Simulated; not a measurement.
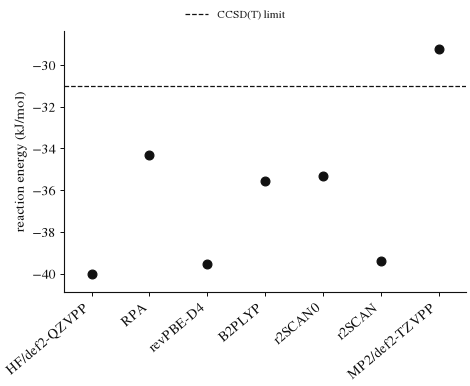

Electronic reaction energy of TaHOF₄ ([OH][Ta]([F])([F])([F])[F]) + HF (F) → TaF₅ ([F][Ta]([F])([F])([F])[F]) + H₂O (O) (SMILES in brackets) at several levels (functionals in def2-TZVPP unless a basis is named), isolated molecules at PBE0-D4 triple-zeta geometries, minima by their frequencies, no zero-point or thermal terms. The line is frozen-core CCSD(T) at the basis limit (MP2 extrapolated from triple and quadruple zeta, plus CCSD(T) less MP2 in a smaller set). RPA and B2PLYP hold a correlation term that converges slowly with the basis, so part of the distance to the limit is basis error. No dispersion term is added to B2PLYP, r2SCAN0 and r2SCAN. The distance of MP2/def2-TZVPP to the limit includes basis error. Core potentials past Kr.

### Which level comes closest to the line (CCSD(T) limit), and which misses most?

Closest MP2/def2-TZVPP (−29.2 kJ/mol), against −31.0 kJ/mol; farthest HF/def2-QZVPP (−40.0 kJ/mol).

### Give the values.

| level | kJ/mol | less CCSD(T) limit |
| --- | --- | --- |
| HF/def2-QZVPP | −40.0 | −9.0 |
| RPA | −34.3 | −3.3 |
| revPBE-D4 | −39.5 | −8.5 |
| B2PLYP | −35.6 | −4.6 |
| r2SCAN0 | −35.3 | −4.3 |
| r2SCAN | −39.4 | −8.4 |
| MP2/def2-TZVPP | −29.2 | 1.8 |
| CCSD(T) limit | −31.0 | 0.0 |

Caveats: outer-core shells are correlated without core-valence functions, which makes the correlated values less sure; spin-orbit coupling is left out, and with Ta it can shift these values.
